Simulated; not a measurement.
# Offsets and T(E) for CdBr2/MgI2, part 2 of 3

Is the second crystal in CdBr2/MgI2 a barrier for electrons, for holes, or both? The lead is CdBr2 1T layers and the layer set into it MgI2 1T layers, on a common net of side 4.16 Å (+4.0 % and +0.0 % against typed lattice constants near PBE's). Layer spacings come from each crystal relaxed along the normal on that net, and the joins take the mean spacing. The first steps treat the bulk crystals alone.

PBE+D3(BJ) DFT, plane waves, PAW files (the session's first sound run).

So far. Step 3 (The bulk crystal and its band edges, strain 0.04 …): The searched edges give 2.43 eV, against 2.44 eV on the mesh.

**4. Relaxing along the normal, strain 0, crystal MgI2 1T layers**

This step: PBE+D3(BJ) DFT, plane waves, PAW files.

System of this step: MgI2. Symmetry: P-3m1, No. 164, trigonal system. Conventional cell: a = 4.160 Å, b = 4.160 Å, c = 6.880 Å, α = 90.00°, β = 90.00°, γ = 120.00°. Nearest to I lie 3 Mg at 2.92 Å. Mg has 6 I at 2.92 Å nearest. Farther neighbours and most contacts between anions are not listed.

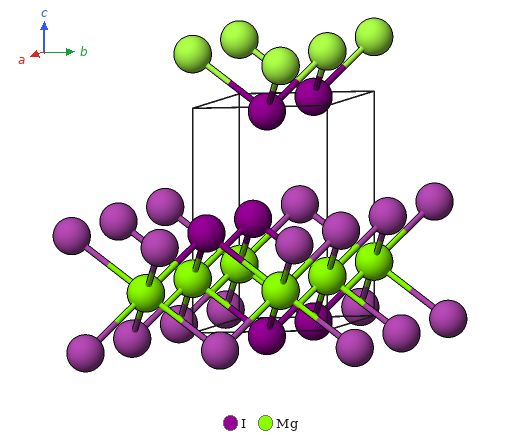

The cell of this step (iodine purple, magnesium green). 2×1×1 cells are drawn. Some periodic images of atoms are drawn too.

The crystal is held to the common net and relaxed along the normal.

File input.yaml:

```yaml
crystal:
  lattice:
    - [4.16, 0.0, 0.0]
    - [-2.08, 3.6026656797, 0.0]
    - [0.0, 0.0, 6.88]
  atoms:
    - { symbol: I, position: [0.3333333333, 0.6666666667, 0.0] }
    - { symbol: Mg, position: [0.0, 0.0, 0.2412790698] }
    - { symbol: I, position: [0.6666666667, 0.3333333333, 0.4825581395] }
kpoints:
  mp_grid: { grid: [6, 6, 4] }
scf:
  occupations: { method: fixed }
  max_iter: 120
hamiltonian:
  xc: pbe
  dispersion: d3bj
output: {}
relax:
  f_tol: 0.01
  max_steps: 40
  cell: { fix: [a, b, angles] }
```

Launch:

```
$ dft run input.yaml --threads 4 --pin off --max-ram 8192MiB --backend cpu --events-out ev --progress --plain --runs-dir out
```

Numbers of over 12 decimals in the logs are rounded to 6 here.

Log:

```text
[...]
Crystal: 3 atoms, lattice volume = 103.111 Å³
Basis set: ecut = 420 eV, 1985 PW (Γ), exchange–correlation on 60×60×96 points (8 copies of the dense FFT grid, shifted against one another)
Bands: 27, of which v1, the nominal top of the filled ones, is band 22 counted from 1 (21 counted from 0)
Symmetry: 12 space group operations
[...]
k-points: 24 of 144
[...]
SCF iter   1: F=—  HF=-16953.705664 eV  |F-HF|=—  |Δ(HF+E_count)|=         —  Δρ=6.57e-4  dr2=2.50e-4  ethr=1.77e-3  ⟨swp⟩=5.2  Hψ=2487  notcnv=0  defer=62
[...]
SCF iter   6: F=-16953.705025 eV  HF=-16953.705025 eV  |F-HF|=5.19e-8  |Δ(HF+E_count)|=   1.55e-7  Δρ=6.23e-6  dr2=7.17e-8  ethr=2.27e-10  ⟨swp⟩=3.9  Hψ=2661  notcnv=0
SCF 1 converged in 6 iterations: F = -16953.705025 eV  dr2 = 7.17e-8
[...]
relax step   1: F+E_penalty+E_count = -16953.70502501 eV  Δ(F+E_penalty+E_count) = +0.000e0 eV  max|allowed force component| = 5.031e-2 eV/Å  Δτ_max = 0.0000 Å  P = -0.306 GPa  Ω = 103.111 Å³  fix = [a, b, alpha, beta, gamma]  reactions: a -0.444, b -0.444 GPa  (6 SCF iters, dr2 threshold 1.00e-7 eV, accepted)
Crystal: 3 atoms, lattice volume = 102.282 Å³
Basis set: ecut = 420 eV, 1973 PW (Γ), exchange–correlation on 60×60×96 points (8 copies of the dense FFT grid, shifted against one another)
[...]
SCF iter   6: F=-16953.705799 eV  HF=-16953.705799 eV  |F-HF|=8.00e-9  |Δ(HF+E_count)|=   2.70e-7  Δρ=2.16e-6  dr2=6.70e-9  ethr=3.60e-10  ⟨swp⟩=5.0  Hψ=2013  notcnv=0
SCF 2 converged in 6 iterations: F = -16953.705799 eV  dr2 = 6.70e-9
relax step   2: F+E_penalty+E_count = -16953.70579934 eV  Δ(F+E_penalty+E_count) = -7.743e-4 eV  max|allowed force component| = 5.801e-2 eV/Å  Δτ_max = 0.0301 Å  P = -0.516 GPa  Ω = 102.282 Å³  energy of the carried Pulay correction = +6.955e-5 eV  fix = [a, b, alpha, beta, gamma]  reactions: a -0.614, b -0.614 GPa  (6 SCF iters, dr2 threshold 1.58e-7 eV, accepted)
Crystal: 3 atoms, lattice volume = 102.234 Å³
[...]
SCF iter   4: F=-16953.706409 eV  HF=-16953.706409 eV  |F-HF|=4.08e-8  |Δ(HF+E_count)|=   7.63e-8  Δρ=1.00e-5  dr2=1.42e-7  ethr=5.84e-10  ⟨swp⟩=5.0  Hψ=2270  notcnv=0
SCF 3 converged in 4 iterations: F = -16953.706409 eV  dr2 = 1.42e-7
relax step   3: F+E_penalty+E_count = -16953.70640946 eV  Δ(F+E_penalty+E_count) = -6.101e-4 eV  max|allowed force component| = 1.039e-2 eV/Å  Δτ_max = 0.0080 Å  P = -0.388 GPa  Ω = 102.234 Å³  energy of the carried Pulay correction = +7.352e-5 eV  fix = [a, b, alpha, beta, gamma]  reactions: a -0.521, b -0.521 GPa  (4 SCF iters, dr2 threshold 2.57e-7 eV, accepted)
[...]
relax step   4: F+E_penalty+E_count = -16953.70653203 eV  Δ(F+E_penalty+E_count) = -1.226e-4 eV  max|allowed force component| = 4.162e-4 eV/Å  Δτ_max = 0.0012 Å  P = -0.333 GPa  Ω = 101.986 Å³  energy of the carried Pulay correction = +9.442e-5 eV  fix = [a, b, alpha, beta, gamma]  reactions: a -0.487, b -0.487 GPa  (5 SCF iters, dr2 threshold 3.60e-8 eV, accepted)
[...]
SCF iter   1: F=—  HF=-16953.706432 eV  |F-HF|=—  |Δ(HF+E_count)|=         —  Δρ=7.00e-6  dr2=1.37e-8  ethr=5.45e-7  ⟨swp⟩=3.1  Hψ=4047  notcnv=0  defer=70
eigensolver tolerance schedule: the retry pair's looser diagonalisation over-reported the residual by 17485.37 of it (diagonalisation noise at an unbounded share of the residual, at the tolerance the schedule requests for it); recorded, not acted on — ethr = c·dr2/N_el stays at c = 1.0e-1
[...]
SCF iter   2: F=—  HF=-16953.706439 eV  |F-HF|=—  |Δ(HF+E_count)|=   6.61e-6  Δρ=3.68e-6  dr2=4.08e-9  ethr=3.11e-11  ⟨swp⟩=3.6  Hψ=1361  notcnv=0  defer=67
[...]
SCF iter   5: F=-16953.706439 eV  HF=-16953.706439 eV  |F-HF|=1.09e-11  |Δ(HF+E_count)|=  1.09e-10  Δρ=7.94e-8  dr2=1.15e-11  ethr=1.00e-12  ⟨swp⟩=6.1  Hψ=2702  notcnv=0
SCF 5 converged in 5 iterations: F = -16953.706439 eV  dr2 = 1.15e-11
relax step   5: F+E_penalty+E_count = -16953.70643852 eV  Δ(F+E_penalty+E_count) = +9.351e-5 eV  max|allowed force component| = 4.096e-4 eV/Å  Δτ_max = 0.0000 Å  P = -0.333 GPa  Ω = 101.986 Å³  fix = [a, b, alpha, beta, gamma]  reactions: a -0.486, b -0.486 GPa  stress off target by 2.59e-2 GPa on what of the cell is left free  SCF on the basis re-selected at this cell (its energy is not comparable with the rows above)  (5 SCF iters)
[...]
SCF converged after 5 iterations
Free energy (F): -16953.706439 eV
[...]
Internal energy: -16953.706439 eV  (E = F + TS)
E sigma→0 (E₀):  -16953.706439 eV
Fermi energy:    5.034973 eV
[...]
--- Forces (eV/Å), atoms counted from 1 ---
  atom   1  I     -0.00000000     0.00000000    -0.00040957
  atom   2  Mg     0.00000000     0.00000000     0.00000000
  atom   3  I     -0.00000000    -0.00000000     0.00040957
  max |Σ_I F_I| component: 8.10e-18 eV/Å
--- Stress (GPa, compression-positive) ---
       -0.486475      -0.000000       0.000000
        0.000000      -0.486475      -0.000000
        0.000000      -0.000000      -0.025930
  P = ⅓ Tr σ = -0.3330 GPa (-3.330 kbar)
--- Relaxed structure (4 steps of the walk, 4 accepted, 1 SCFs on fresh bases) ---
[...]
cell:  # Å, volume = 101.9865 Å³
    - [4.160000, 0, 0]
    - [-2.080000, 3.602666, 0]
    - [0, 0, 6.804957]
  atoms:
    - { symbol: I, position: [0.333333, 0.666667, -0.00338633] }
    - { symbol: Mg, position: [0, 0, 0.241279] }
    - { symbol: I, position: [0.666667, 0.333333, 0.485944] }
```

Elapsed: 3.4 s, on 4 threads of Arm Neoverse V2, shared host; peak memory 0.42 GiB.

The steps of the relaxation:

| step | energy less that of the first step (eV) | largest force component (eV/Å) | pressure (GPa) | volume (Å³) |
| --- | --- | --- | --- | --- |
| 1 | 0.0000 | 0.0503 | -0.31 | 103.11 |
| 2 | -0.0008 | 0.0580 | -0.52 | 102.28 |
| 3 | -0.0014 | 0.0104 | -0.39 | 102.23 |
| 4 | -0.0015 | 0.0004 | -0.33 | 101.99 |
| 5* | -0.0014 | 0.0004 | -0.33 | 101.99 |

Relaxation steps marked * repeat the geometry before them on a plane-wave basis chosen anew for their cell, so energy and pressure can jump there.

The run keeps the 12 symmetry operations that it works with, so distortions that break them were not tested.

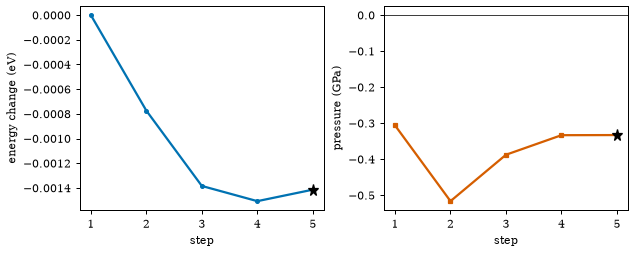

Energy and pressure along the relaxation. Stars mark steps on a basis chosen anew.

| conventional cell, symmetrised | before | after | change |
| --- | --- | --- | --- |
| a (Å) | 4.160 | 4.160 | -0.0 % |
| b (Å) | 4.160 | 4.160 | -0.0 % |
| c (Å) | 6.880 | 6.805 | -1.1 % |
| volume (Å³/atom) | 34.37 | 34.00 | -1.1 % |

The atoms that moved most (Å, as changes of fractional coordinates times the final cell):

| atom | dx | dy | dz | length |
| --- | --- | --- | --- | --- |
| I1 | 0.000 | 0.000 | -0.023 | 0.023 |
| I3 | 0.000 | 0.000 | 0.023 | 0.023 |

The relaxed structure:

```xyz
3
Lattice="4.1600 0.0000 0.0000 -2.0800 3.6027 0.0000 0.0000 0.0000 6.8050" Properties=species:S:1:pos:R:3 pbc="T T T"
I     0.0000    2.4018   -0.0230
Mg    0.0000    0.0000    1.6419
I     2.0800    1.2009    3.3068
```

Numbers from this step:

```yaml
free_energy: -16953.7064 eV
fermi_energy: 5.035 eV
pressure: -0.3330 GPa
```

The relaxation ends with a largest force component of 4.1e-4 eV/Å.

**5. The bulk crystal and its band edges, strain 0, crystal MgI2 1T layers**

This step: PBE DFT, plane waves, PAW files.

The band edges of the next crystal.

File input.yaml:

```yaml
crystal:
  lattice:
    - [4.16, 0.0, 0.0]
    - [-2.08, 3.6026656797, 0.0]
    - [0.0, 0.0, 6.8049567479]
  atoms:
    - { symbol: I, position: [0.3333333333, 0.6666666667, -0.0033863281] }
    - { symbol: Mg, position: [0.0, 0.0, 0.2412790698] }
    - { symbol: I, position: [0.6666666667, 0.3333333333, 0.4859444677] }
kpoints:
  mp_grid: { grid: [8, 8, 4] }
  band_path: { path: [VBM, CBM], npoints: 24 }
scf:
  occupations: { method: fixed }
  max_iter: 120
hamiltonian:
  xc: pbe
output:
  eigenvalues: true
checkpoint:
  write: MgI2.run
  compress: false
  write_wavefunctions: false
```

Log:

```text
[...]
Crystal: 3 atoms, lattice volume = 101.986 Å³
Basis set: ecut = 420 eV, 1973 PW (Γ)
Bands: 27, of which v1, the nominal top of the filled ones, is band 22 counted from 1 (21 counted from 0)
Symmetry: 12 space group operations
[...]
k-points: 35 of 256
[...]
SCF iter   1: F=—  HF=-16952.775140 eV  |F-HF|=—  |Δ(HF+E_count)|=         —  Δρ=6.63e-4  dr2=2.24e-4  ethr=1.77e-3  ⟨swp⟩=5.1  Hψ=3619  notcnv=0  defer=92
[...]
SCF iter   7: F=-16952.774504 eV  HF=-16952.774504 eV  |F-HF|=5.59e-9  |Δ(HF+E_count)|=   2.34e-8  Δρ=2.45e-6  dr2=1.29e-8  ethr=2.27e-10  ⟨swp⟩=11.0  Hψ=4564  notcnv=0
SCF 1 converged in 7 iterations: F = -16952.774504 eV  dr2 = 1.29e-8
[...]
SCF converged after 7 iterations
Free energy (F): -16952.774504 eV
[...]
Internal energy: -16952.774504 eV  (E = F + TS)
E sigma→0 (E₀):  -16952.774504 eV
Fermi energy:    5.034526 eV
[...]
--- Band table (eV; the first three rows and the last of 35) ---
  k-point 0: bands = [... 18 lower, 4.5032, 4.8977, 4.8977, 5.0345, 8.6737, 9.7405, 11.6888, 11.6888, ... 1 higher]
  k-point 1: bands = [... 18 lower, 4.5480, 4.5480, 4.8509, 4.8509, 9.1958, 9.7963, 11.5797, 11.5797, ... 1 higher]
  k-point 2: bands = [... 18 lower, 4.6152, 4.6152, 4.7817, 4.7817, 9.6458, 9.8374, 11.4890, 11.4890, ... 1 higher]
  k-point 34: bands = [... 18 lower, 2.4689, 2.9530, 4.4130, 4.4692, 9.6374, 10.7505, 10.9138, 12.4884, ... 1 higher]
```

Run time: 5.1 s. Hardware: 4 threads; peak memory 0.4 GiB; 18 s of CPU time.

This step gave:

```yaml
free_energy: -16952.7745 eV
gap_on_the_k_mesh: 3.474 eV
gap_on_path: 3.437 eV, by band count; negative where bands overlap
edge_places_on_path: 0, 0.8600 1/A along the path
```

The electronic bands at the labelled points (eV, zero at the Fermi level (highest filled level under fixed occupations); v1 is the highest filled band, c1 the lowest empty one):

| point | v4 | v3 | v2 | v1 | c1 | c2 | c3 | c4 |
| --- | --- | --- | --- | --- | --- | --- | --- | --- |
| VBM | -0.53 | -0.14 | -0.14 | 0.00 | 3.64 | 4.71 | 6.65 | 6.65 |
| CBM | -1.48 | -1.33 | -0.78 | -0.67 | 3.44 | 5.13 | 5.98 | 6.46 |

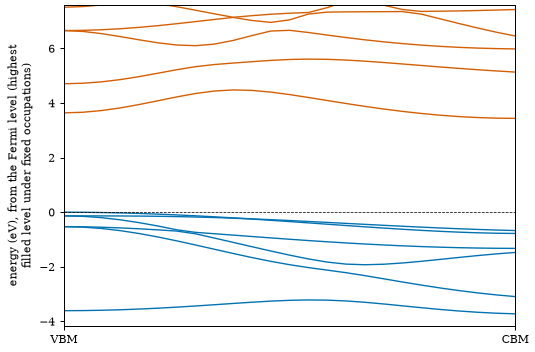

Electronic bands along the path; lines of filled and empty bands in two colours.

The searched edges give 3.44 eV, under the 3.47 eV of the mesh, which misses an edge.

**6. T(E) of the stack, stack CdBr2 12 / MgI2 3, barrier thickness 6.59 Å**

This step: PBE DFT, plane waves, PAW files; ballistic transmission by layer matching, the first crystal as both leads.

System of this step: CdBr2 (12) / MgI2 (3). The cell holds 15 atoms: 8 Br, 4 Cd, 2 I and 1 Mg. Its edges and angles: a = 4.160 Å, b = 4.160 Å, c = 30.989 Å, α = 90.0°, β = 90.0°, γ = 120.0°. Regions: 0: CdBr2, 12 atoms (8 Br and 4 Cd); 1: MgI2, 3 atoms (2 I and 1 Mg). The structure's axis is c.

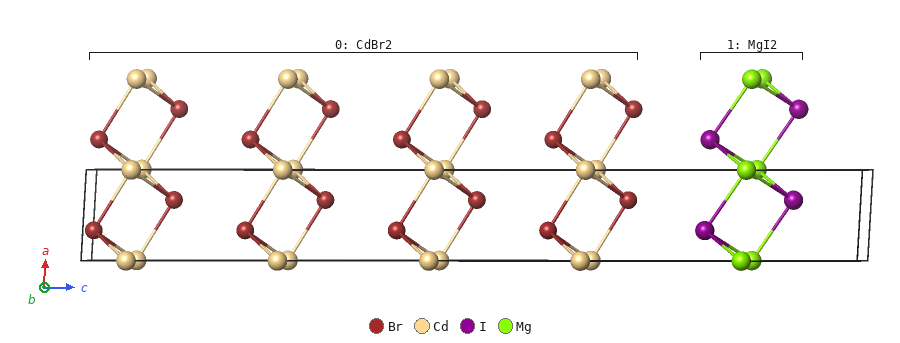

The cell of this step (bromine red, cadmium orange, iodine purple, magnesium green). 2×1×1 cells are drawn. Some periodic images of atoms are drawn too.

The layer is set into the first crystal, whose middle serves as both leads. T(E) is solved over a window about the lead's gap, at the wavevectors (0, 0) and (-0.0833, 0.0417).

File input.yaml:

```yaml
crystal:
  lattice:
    - [4.16, 0.0, 0.0]
    - [-2.08, 3.6026656797, 0.0]
    - [0.0, 0.0, 30.9894938591]
  atoms:
    - { symbol: Br, position: [0.3333333333, 0.6666666667, 0.0] }
    - { symbol: Cd, position: [0.0, 0.0, 0.0482937751] }
    - { symbol: Br, position: [0.6666666667, 0.3333333333, 0.0965875502] }
    - { symbol: Br, position: [0.3333333333, 0.6666666667, 0.1951027114] }
    - { symbol: Cd, position: [0.0, 0.0, 0.2433964865] }
    - { symbol: Br, position: [0.6666666667, 0.3333333333, 0.2916902617] }
    - { symbol: Br, position: [0.3333333333, 0.6666666667, 0.3902054229] }
    - { symbol: Cd, position: [0.0, 0.0, 0.438499198] }
    - { symbol: Br, position: [0.6666666667, 0.3333333333, 0.4867929731] }
    - { symbol: Br, position: [0.3333333333, 0.6666666667, 0.5853081343] }
    - { symbol: Cd, position: [0.0, 0.0, 0.6336019094] }
    - { symbol: Br, position: [0.6666666667, 0.3333333333, 0.6818956845] }
    - { symbol: I, position: [0.3333333333, 0.6666666667, 0.7872219745] }
    - { symbol: Mg, position: [0.0, 0.0, 0.8409478423] }
    - { symbol: I, position: [0.6666666667, 0.3333333333, 0.8946737101] }
kpoints:
  mp_grid: { grid: [8, 8, 1] }
scf:
  occupations: { method: fixed }
  max_iter: 120
hamiltonian:
  xc: pbe
output:
  eigenvalues: true
  transmission:
    leads: [[4, 7]]
    kpoints: [[0.0, 0.0], [-0.0833, 0.0417]]
    e_range: [-1.5, 4.4]
    de: 0.07
  write_potential: true
  write_density: true
  volumetric_format: npy
```

Log:

```text
[...]
Crystal: 15 atoms, lattice volume = 464.442 Å³
Basis set: ecut = 420 eV, 8941 PW (Γ)
Bands: 108, of which v1, the nominal top of the filled ones, is band 90 counted from 1 (89 counted from 0)
Symmetry: 12 space group operations
[...]
k-points: 10 of 64
[...]
SCF iter   1: F=—  HF=-72246.450778 eV  |F-HF|=—  |Δ(HF+E_count)|=         —  Δρ=6.91e-4  dr2=6.10e-2  ethr=1.77e-3  ⟨swp⟩=5.8  Hψ=3485  notcnv=0  defer=156
[...]
SCF iter   8: F=-72246.432494 eV  HF=-72246.432494 eV  |F-HF|=4.27e-8  |Δ(HF+E_count)|=   1.82e-7  Δρ=2.09e-6  dr2=3.26e-8  ethr=5.56e-11  ⟨swp⟩=18.1  Hψ=6211  notcnv=0
SCF 1 converged in 8 iterations: F = -72246.432494 eV  dr2 = 3.26e-8
[...]
transmission: 12 of 106 steps passed
transmission: 22 of 106 steps passed
[...]
transmission: 106 of 106 steps passed
SCF converged after 8 iterations
Free energy (F): -72246.432494 eV
[...]
Internal energy: -72246.432494 eV  (E = F + TS)
E sigma→0 (E₀):  -72246.432494 eV
Fermi energy:    4.547004 eV
[...]
--- Band table (eV; the first three rows and the last of 10) ---
  k-point 0: bands = [... 86 lower, 4.2675, 4.2675, 4.5470, 4.5470, 6.4345, 6.7958, 7.0619, 7.4183, ... 14 higher]
  k-point 1: bands = [... 86 lower, 4.0896, 4.1246, 4.2878, 4.5090, 6.9655, 7.1650, 7.3520, 7.5487, ... 14 higher]
  k-point 2: bands = [... 86 lower, 3.7802, 3.8208, 4.2227, 4.3564, 7.4797, 7.5704, 7.7083, 7.8120, ... 14 higher]
  k-point 9: bands = [... 86 lower, 3.6735, 3.7227, 3.9111, 4.0097, 7.8161, 7.9172, 8.0133, 8.1260, ... 14 higher]
--- Transmission ---
  basis      : 127 plane waves across, 53 finite elements along
  points     : 2, as listed
  energies   : 85 from -1.500000 to 4.380000 eV about the Fermi level, 0.070000 eV apart; the leads are filled to 0.943757 eV, and channels, transmission and decay are at 0.950000 eV
  crystal 0  : Br2Cd1, at the sites [4, 7], period 6.0461 Å, over 24.18 Å; its Hamiltonian steps by up to 10.3 meV
    offset         : up to 0.0000 Å between an atom of the period and one for which it stands
    channels       : 0.000000e0 a spin
    conductance    : none, the energies end too early or step too widely for 300 K: set another output.transmission.e_range or a lower de, or, where they end at an eighth of basis.ecutwfc, a higher one
    slowest decay  : 0.2010 /Å at (0.0000, 0.0000)
  junction   : crystal 0 to crystal 0, 10.57 to 35.51 Å
    transmission   : 0.000000e0 a spin
[...]
```

Run time: 21 s. Hardware: 4 threads; peak memory 1.4 GiB.

This step gave:

| Quantity | Value |
| --- | --- |
| free energy | -72246.4325 eV |
| Fermi energy | 4.547 eV |
| gap on the k-mesh | 1.888 eV |
| potential step in the lower lead | 10.3 meV |
| slowest decay in the lead, at its filling level | 0.201 Å⁻¹ |

One spin. The transmission, mean over the listed wavevectors by energy, zero at the highest filled level on the SCF mesh:

| energy (eV) | transmission, mean over the listed wavevectors |
| --- | --- |
| -1.5000 | 0.366 |
| -1.4300 | 0.747 |
| -1.2200 | 0.631 |
| -1.0100 | 0.698 |
| -0.8700 | 0.412 |
| -0.7300 | 0.211 |
| -0.5200 | 0 |
| -0.2400 | 0 |
| -0.0300 | 0 |
| 0.2500 | 0 |
| 0.5300 | 0 |
| 0.7400 | 0 |
| 1.0200 | 0 |
| 1.2300 | 0 |
| 1.5100 | 0 |
| 1.7200 | 0 |
| 2.0000 | 0.0547 |
| 2.2800 | 0.130 |
| 2.4200 | 0.138 |
| 2.4900 | 0.135 |
| 2.7700 | 0.0866 |
| 2.9800 | 0.00715 |
| 3.2600 | 0 |
| 3.4700 | 0 |
| 3.7500 | 0 |
| 4.0300 | 0 |
| 4.2400 | 0 |

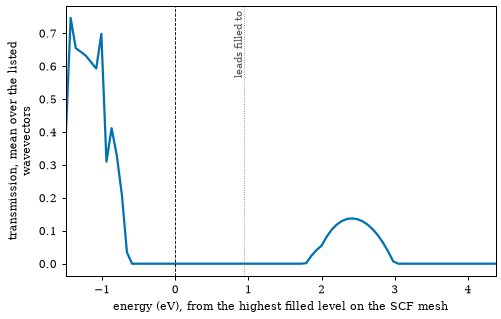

Transmission, mean over the listed wavevectors against energy.

Lower lead, k parallel (0, 0); values up to 1.5 1/Å, a degenerate pair printed once or twice; energies at which all values exceed this have no row. Table of Im kz of the slowest decaying states by energy, zero at the highest filled level on the SCF mesh:

| energy (eV) | decay 1 (Å⁻¹) | decay 2 (Å⁻¹) | decay 3 (Å⁻¹) | decay 4 (Å⁻¹) |
| --- | --- | --- | --- | --- |
| -1.01 | 1.07 | 1.42 | 1.43 | - |
| -0.03 | 0.185 | 0.659 | 0.990 | 1.30 |
| 1.02 | 0.197 | 0.784 | 0.896 | 1.20 |
| 2.00 | 0.796 | 0.815 | 1.11 | - |
| 2.98 | 0.0203 | 0.674 | 0.805 | 1.02 |
| 4.03 | 0.213 | 0.474 | 0.759 | 0.920 |

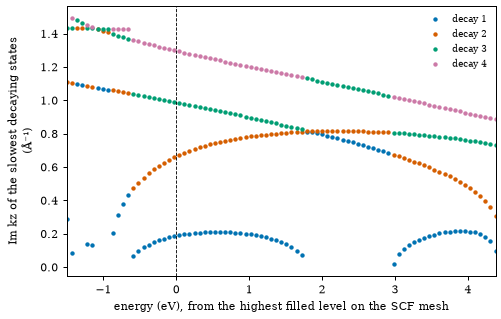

Im kz of the slowest decaying states, plotted against energy.

Lower lead, k parallel (-0.0833, 0.0417); values up to 1.5 1/Å, a degenerate pair printed once or twice; energies at which all values exceed this have no row. Table of Im kz of the slowest decaying states by energy, zero at the highest filled level on the SCF mesh:

| energy (eV) | decay 1 (Å⁻¹) | decay 2 (Å⁻¹) | decay 3 (Å⁻¹) | decay 4 (Å⁻¹) |
| --- | --- | --- | --- | --- |
| -1.500 | 0.0795 | 0.0796 | 0.0877 | 1.12 |
| -1.010 | 0.0767 | 1.09 | 1.43 | 1.46 |
| -0.520 | 0.109 | 0.490 | 0.490 | 1.05 |
| -0.030 | 0.207 | 0.632 | 0.632 | 1.01 |
| 0.530 | 0.240 | 0.712 | 0.712 | 0.968 |
| 1.020 | 0.233 | 0.748 | 0.748 | 0.925 |
| 1.510 | 0.190 | 0.766 | 0.766 | 0.878 |
| 2.000 | 0.0193 | 0.771 | 0.771 | 0.827 |
| 2.490 | 0.766 | 0.766 | 0.771 | 1.09 |
| 2.980 | 0.708 | 0.753 | 0.753 | 1.05 |
| 3.470 | 0.199 | 0.635 | 0.732 | 0.732 |
| 4.030 | 0.244 | 0.527 | 0.701 | 0.701 |

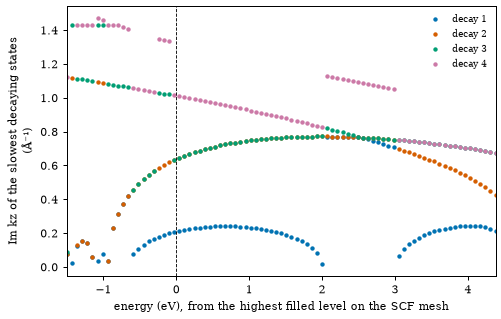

Im kz of the slowest decaying states against energy.

At the listed wavevectors the lead's channels close after -0.66 eV and open again at +1.79 eV (grid energies). At +1.99 eV, 0.2 eV over the upper of these grid energies, the mean transmission is 0.053, and at -0.86 eV it is 0.40. In the worse lead the potential repeats within 10 meV, which the program lets pass.

[end of part 2 of 3]

[Logs are printed without paths, hosts, clocks, repeated set-up lines and the standing remarks that a program may print on its own settings, such as how far it seeks lower states.]

[Hosts, paths, dates, database ids (printed as entryN), source tags and the programs' standing remarks are cut or masked in the printed files.]
